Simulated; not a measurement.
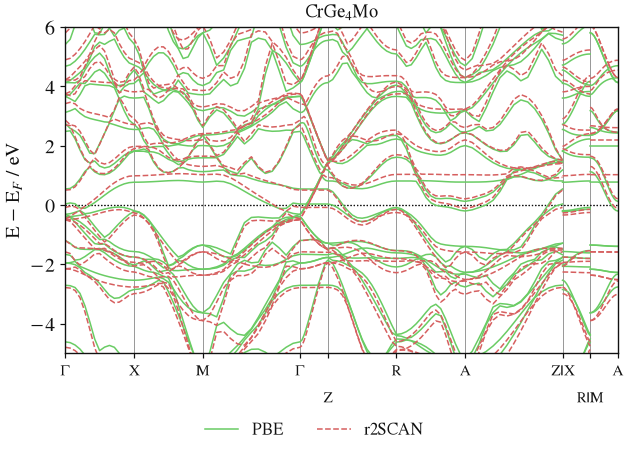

Band structures of CrGe4Mo, space group P4/mmm, 6 atoms in the cell, by two methods on the same cell. Each is counted from its own Fermi level.

> How do the methods compare?

Both give a metal. The 7 bands that come within 1 eV of the Fermi level differ by 0.13 eV on average and by 0.25 eV at most (between R and A).

Settings. PBE: DFT PBE, scalar-relativistic, plane waves, PAW, no spin polarisation, 12×12×6 k mesh, 420 eV cutoff. r2SCAN: DFT r2SCAN, scalar-relativistic, plane waves, PAW, no spin polarisation, 12×12×6 k mesh, 500 eV cutoff.

The run has no spin polarisation, so a magnetic state may lie lower. The structure is an invented one, so it need not be a known or stable phase.

Timing: of two timed runs behind this (inputs of 6 atoms), the shorter took 28 s of wall time and the longer 44 s, on 4 threads of Arm Neoverse V2. The hosts were shared with other jobs. The program was a development build.
